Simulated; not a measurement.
# C on Cu(111): the work function

The potential energy of an electron, averaged over planes parallel to the surface, for a clean slab of Cu(111) and one with C on its upper face (PBE). Zero is each slab's Fermi level.

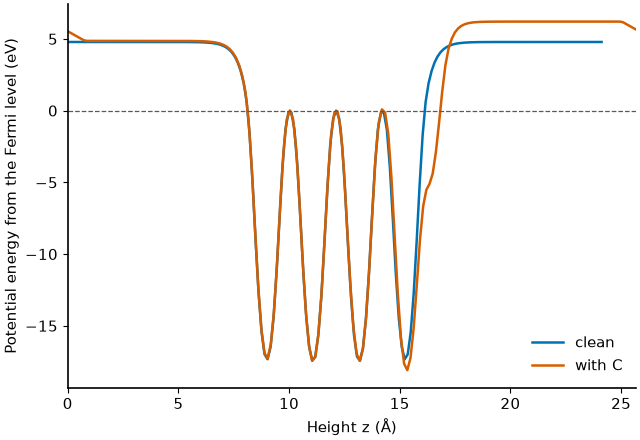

There is one C atom to 11.3 Å² of surface. C raises the work function of the covered face from 4.79 to 6.21 eV; the bare lower face of the same slab stays at 4.86 eV. A rise means that the layer carries a dipole with its negative end outwards, of 0.09 e Å for each adsorbate. The slopes at the cell's edges are the counter-step of the dipole correction.

Unless a measurement is named, the values are calculated.

Run times and hardware (PBE, cutoff 420 eV), all on 4 threads of Arm Neoverse V1, shared host:

| run | formula | atoms | k-mesh | wall time |
| --- | --- | --- | --- | --- |
| relaxation of atoms | Cu | 4 | 12×12×1 | 6.4 s |
| relaxation of atoms and DOS | Cu8C | 18 | 6×6×1 | 6.2 min |
